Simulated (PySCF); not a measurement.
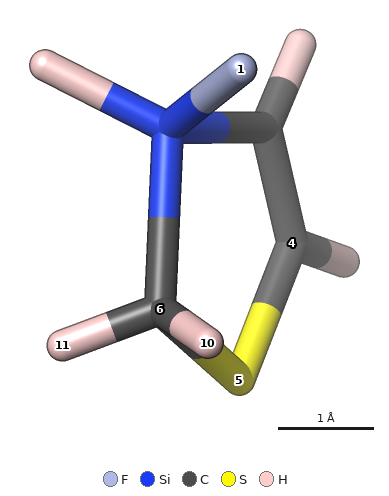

Figure 1. The input geometry (stick view, seen at a tilt; atoms are numbered from 1 in the order of the input).

# C3H5FSSi: geometry relaxation

- system: C3H5FSSi
- method: PBE0-D3(BJ)/def2-SVP geometry optimisation, gas phase (PySCF 2.14.0)

It belongs to a series of runs on one base structure; here: constitutional isomer.

## Input file
```
{"job": {"xc": "PBE0", "basis": "def2-SVP", "d3": "d3bj", "grid": 1, "shake": 0.01, "kind": "geom"}, "charge": 0, "multiplicity": 1}
F     -1.807550    -1.490880    -0.720890
Si    -0.765580    -0.846120     0.314900
C      0.980250    -0.911000    -0.292130
C      1.603240     0.288900    -0.480750
S      0.701060     1.757830    -0.212400
C     -0.918370     1.065290     0.265220
H     -1.098610    -1.439480     1.595280
H      1.585670    -1.800410    -0.465090
H      2.580970     0.449900    -0.793550
H     -1.638460     1.402040    -0.460580
H     -1.184520     1.498100     1.234320
```

The first line tells a small driver script what to run in PySCF; the rest is the geometry in Å.

Hardware: 1 CPU thread, shared host.

Command:
```bash
OMP_NUM_THREADS=1 python <driver script> task.json out
```

## Log
```
step   0  E = -904.03569938  max force = 0.070872
step   1  E = -904.04027434  max force = 0.029431
step   2  E = -904.04160859  max force = 0.010419
step   3  E = -904.04253245  max force = 0.008307
step   4  E = -904.04265925  max force = 0.000581
step   5  E = -904.04267468  max force = 0.000355
step   6  E = -904.04269587  max force = 0.000842
step   7  E = -904.04271048  max force = 0.000807
step   8  E = -904.04272879  max force = 0.000550
step   9  E = -904.04273818  max force = 0.000304
optimisation converged
```

## Trajectory as extended XYZ (Å, eV, eV/Å), 9 of the 10 frames kept, from step=0 to step=9
```
11
Properties=species:S:1:pos:R:3:forces:R:3 step=0 energy=-24600.06439
F    -1.8075   -1.4909   -0.7209   -0.6078  -0.4341  -0.5658
Si   -0.7656   -0.8461    0.3149    0.9560   1.3573  -0.5469
C     0.9802   -0.9110   -0.2921    0.9030   0.2022   0.0173
C     1.6032    0.2889   -0.4808   -3.6444  -0.8715   1.0430
S     0.7011    1.7578   -0.2124    0.0590   0.4835  -0.0246
C    -0.9184    1.0653    0.2652    0.9396  -0.5434   0.5124
H    -1.0986   -1.4395    1.5953   -0.0668  -0.3168   0.6710
H     1.5857   -1.8004   -0.4651   -0.0124  -0.2557  -0.0090
H     2.5810    0.4499   -0.7935    2.1890   0.1751  -0.6985
H    -1.6385    1.4020   -0.4606   -0.6519   0.1556  -0.6040
H    -1.1845    1.4981    1.2343   -0.0633   0.0477   0.2051
11
Properties=species:S:1:pos:R:3:forces:R:3 step=1 energy=-24600.18888
F    -1.3863   -1.5619   -0.9085    0.3543   0.1571   0.0953
Si   -0.4283   -0.8061    0.1896   -0.4866  -0.0582   0.3055
C     1.3015   -0.4490   -0.3040   -0.4798  -0.6114  -0.2442
C     1.4864    0.8724   -0.4612    1.5134   0.2882  -0.2576
S     0.3215    2.1073   -0.1180   -0.0552  -0.1232   0.0001
C    -1.0204    0.9865    0.3924   -0.2646   0.3129  -0.2378
H    -0.6313   -1.5860    1.4441    0.0354  -0.0556  -0.0676
H     2.0999   -1.1560   -0.5609   -0.0859   0.1617   0.0958
H     2.4935    1.2204   -0.7967   -0.7083   0.1967   0.1694
H    -1.8876    1.2078   -0.2618    0.1129  -0.1747   0.1689
H    -1.3144    1.2361    1.4249    0.0643  -0.0934  -0.0277
11
Properties=species:S:1:pos:R:3:forces:R:3 step=2 energy=-24600.22519
F    -1.3690   -1.5673   -0.9068    0.1457   0.0477   0.0227
Si   -0.4492   -0.8042    0.2083   -0.1336   0.1129   0.0719
C     1.2710   -0.4365   -0.3172    0.4137  -0.1020  -0.2761
C     1.5454    0.8816   -0.4657   -0.3443  -0.5358   0.1753
S     0.3360    2.0832   -0.1247   -0.1327   0.4280   0.0300
C    -1.0289    0.9861    0.3880    0.1069   0.1474  -0.1067
H    -0.6361   -1.6014    1.4524    0.0462  -0.0286  -0.0443
H     2.0529   -1.1571   -0.5627    0.0612  -0.0928   0.0452
H     2.5248    1.2642   -0.7940   -0.2422   0.0374   0.0594
H    -1.8984    1.1879   -0.2586    0.0278  -0.0161   0.0055
H    -1.3141    1.2352    1.4211    0.0513   0.0019   0.0171
11
Properties=species:S:1:pos:R:3:forces:R:3 step=3 energy=-24600.25033
F    -1.3455   -1.5565   -0.9116   -0.0396  -0.0101  -0.0542
Si   -0.4450   -0.7937    0.2128    0.0256   0.0036   0.0055
C     1.2816   -0.4678   -0.3290   -0.0439   0.4272   0.0031
C     1.5202    0.8617   -0.4517   -0.1280  -0.3735  -0.0085
S     0.3325    2.0962   -0.1278   -0.0471  -0.0595   0.0318
C    -1.0262    1.0028    0.3847    0.0770  -0.0118   0.0340
H    -0.6243   -1.6053    1.4464   -0.0123   0.0095   0.0230
H     2.0680   -1.1853   -0.5682    0.0519  -0.0153   0.0231
H     2.4753    1.2772   -0.7780    0.1871   0.0340  -0.0552
H    -1.8979    1.1936   -0.2572   -0.0645  -0.0024  -0.0359
H    -1.3045    1.2488    1.4197   -0.0062  -0.0017   0.0334
11
Properties=species:S:1:pos:R:3:forces:R:3 step=4 energy=-24600.25378
F    -1.3478   -1.5533   -0.9179    0.0057   0.0079  -0.0164
Si   -0.4460   -0.7938    0.2098   -0.0170  -0.0096   0.0299
C     1.2809   -0.4610   -0.3259   -0.0104  -0.0089  -0.0221
C     1.5201    0.8604   -0.4594    0.0279  -0.0145  -0.0085
S     0.3311    2.0932   -0.1281   -0.0277   0.0133  -0.0044
C    -1.0263    1.0005    0.3878    0.0166   0.0179   0.0002
H    -0.6289   -1.6022    1.4459   -0.0046  -0.0043  -0.0031
H     2.0719   -1.1786   -0.5568    0.0002  -0.0006   0.0206
H     2.4829    1.2695   -0.7873    0.0123   0.0141  -0.0058
H    -1.9011    1.1925   -0.2530   -0.0100  -0.0085   0.0064
H    -1.3025    1.2445    1.4248    0.0070  -0.0068   0.0031
11
Properties=species:S:1:pos:R:3:forces:R:3 step=6 energy=-24600.25478
F    -1.3456   -1.5407   -0.9300   -0.0013   0.0010   0.0033
Si   -0.4491   -0.7926    0.2098    0.0221   0.0076  -0.0037
C     1.2804   -0.4618   -0.3227    0.0088  -0.0202   0.0161
C     1.5200    0.8580   -0.4697   -0.0158   0.0433   0.0041
S     0.3247    2.0922   -0.1494    0.0187  -0.0119  -0.0156
C    -1.0228    1.0025    0.3934   -0.0195  -0.0136  -0.0119
H    -0.6380   -1.6082    1.4401   -0.0076  -0.0048  -0.0060
H     2.0745   -1.1820   -0.5337   -0.0012   0.0007  -0.0065
H     2.4822    1.2694   -0.8002   -0.0181  -0.0155   0.0056
H    -1.9096    1.1892   -0.2328    0.0011   0.0058   0.0129
H    -1.2825    1.2455    1.4350    0.0128   0.0076   0.0015
11
Properties=species:S:1:pos:R:3:forces:R:3 step=7 energy=-24600.25517
F    -1.3451   -1.5332   -0.9356   -0.0010  -0.0015   0.0073
Si   -0.4501   -0.7920    0.2101    0.0245   0.0100  -0.0124
C     1.2809   -0.4628   -0.3191    0.0082  -0.0146   0.0279
C     1.5184    0.8563   -0.4763   -0.0214   0.0415   0.0032
S     0.3201    2.0909   -0.1664    0.0276  -0.0145  -0.0135
C    -1.0204    1.0037    0.3969   -0.0290  -0.0222  -0.0135
H    -0.6443   -1.6124    1.4362   -0.0066  -0.0020  -0.0032
H     2.0768   -1.1836   -0.5207   -0.0010   0.0020  -0.0147
H     2.4798    1.2673   -0.8095   -0.0176  -0.0168   0.0056
H    -1.9159    1.1887   -0.2173    0.0028   0.0094   0.0114
H    -1.2659    1.2487    1.4416    0.0137   0.0088   0.0021
11
Properties=species:S:1:pos:R:3:forces:R:3 step=8 energy=-24600.25567
F    -1.3445   -1.5242   -0.9412    0.0024  -0.0036   0.0073
Si   -0.4511   -0.7913    0.2113    0.0116   0.0072  -0.0138
C     1.2818   -0.4645   -0.3124    0.0039  -0.0028   0.0283
C     1.5149    0.8536   -0.4864   -0.0148   0.0170   0.0002
S     0.3134    2.0880   -0.1931    0.0219  -0.0071  -0.0064
C    -1.0170    1.0053    0.4017   -0.0272  -0.0211  -0.0109
H    -0.6540   -1.6172    1.4320   -0.0030   0.0031   0.0023
H     2.0799   -1.1853   -0.5046   -0.0006   0.0020  -0.0176
H     2.4750    1.2620   -0.8252   -0.0081  -0.0088   0.0017
H    -1.9255    1.1903   -0.1928    0.0030   0.0097   0.0062
H    -1.2384    1.2548    1.4508    0.0109   0.0044   0.0027
11
Properties=species:S:1:pos:R:3:forces:R:3 step=9 energy=-24600.25593
F    -1.3443   -1.5220   -0.9412    0.0042  -0.0039   0.0043
Si   -0.4515   -0.7908    0.2129   -0.0023   0.0017  -0.0075
C     1.2820   -0.4658   -0.3084    0.0009   0.0036   0.0157
C     1.5125    0.8515   -0.4924   -0.0033  -0.0044  -0.0013
S     0.3106    2.0861   -0.2074    0.0064   0.0016  -0.0011
C    -1.0155    1.0063    0.4037   -0.0119  -0.0092  -0.0057
H    -0.6589   -1.6171    1.4326   -0.0002   0.0052   0.0047
H     2.0806   -1.1865   -0.4998   -0.0010   0.0005  -0.0113
H     2.4716    1.2575   -0.8357    0.0005  -0.0003  -0.0021
H    -1.9305    1.1935   -0.1795    0.0012   0.0060   0.0021
H    -1.2223    1.2589    1.4552    0.0055  -0.0009   0.0024
```

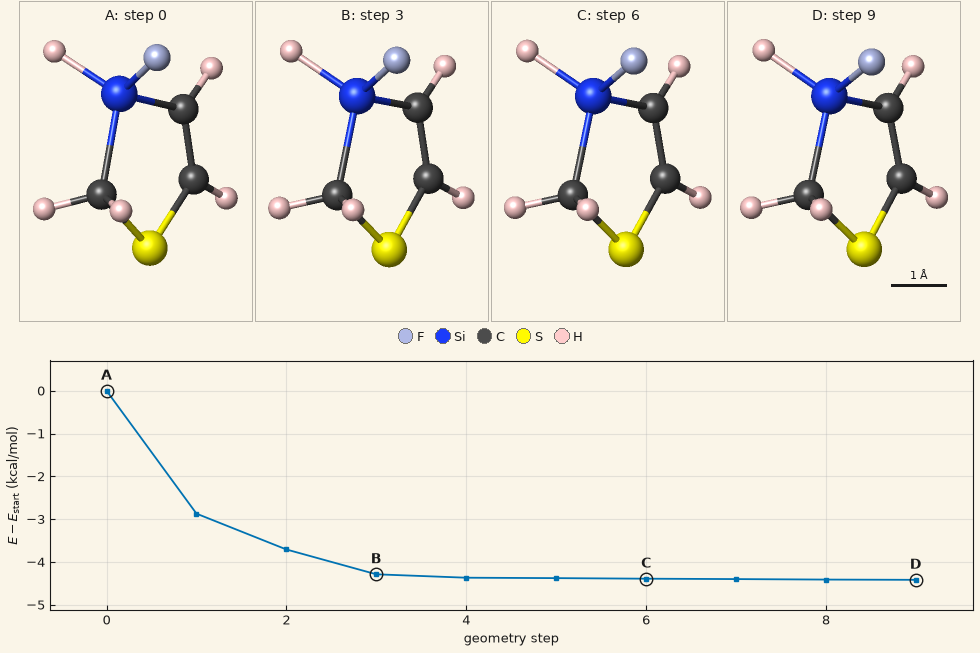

Figure 2. Frames of the relaxation (ball-and-stick view, seen at a tilt) above the curves, on which the letters mark them (steps are counted from 0).

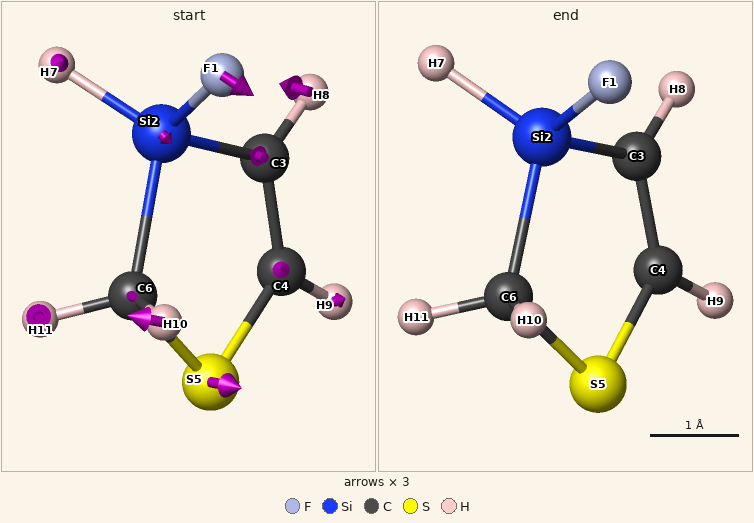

Figure 3. Before (left) and after (right) the relaxation, at one scale (ball-and-stick view, seen at a tilt). The pink arrows give the displacements, magnified 3 times. The energy falls by 4.42 kcal/mol in 9 geometry steps. Largest force component: 3.6 eV/Å at the start, 0.016 eV/Å at the end. The largest moves after the best rigid fit, 0.17 Å, are those of S5 and H8. Largest moves by element: S 0.17 Å, H 0.17 Å, F 0.15 Å, C 0.09 Å, Si 0.06 Å. Among the contacts that change: C4–H9 1.039 → 1.097 Å, Si2–H7 1.450 → 1.488 Å, F1–Si2 1.604 → 1.632 Å, Si2–C6 1.918 → 1.893 Å. Among the angles that change: Si2–C3–C4 116.4° → 111.8°, C3–C4–S5 118.9° → 123.4°, C3–C4–H9 127.4° → 123.6°. (Atoms are counted from 1 in the order of the input.)

## Results in brief

- outcome: converged
- total energy: −904.042738 hartree
- dipole moment: 1.34 D
- point group: C1
- wall time: 36 s
- peak memory: 0.49 GiB

Hardware: one thread of Intel Xeon 6975P-C. The machine was shared with other jobs.
